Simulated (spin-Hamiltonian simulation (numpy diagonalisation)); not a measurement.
# Cr⁵⁺: resonance fields against angle

Each point is a computed resonance of Cr⁵⁺ at 9.5 GHz for one direction of the field in the zx plane. Spin S = 1/2; g⊥ = 1.9602 and g∥ = 1.9408. Nuclei are left out.

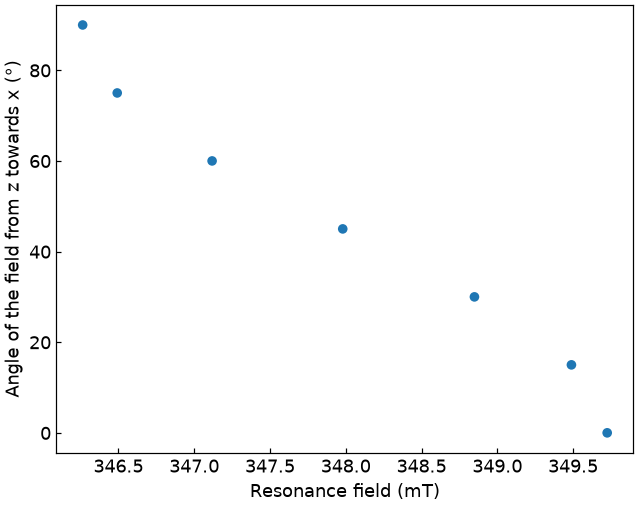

A spin 1/2 has one line at each angle. It sits at 349.7 mT with the field along z and at 346.3 mT along x, which gives g = 1.941 and 1.960 by hν = g μ_B B. In between g follows g² = gz² cos²θ + gx² sin²θ.
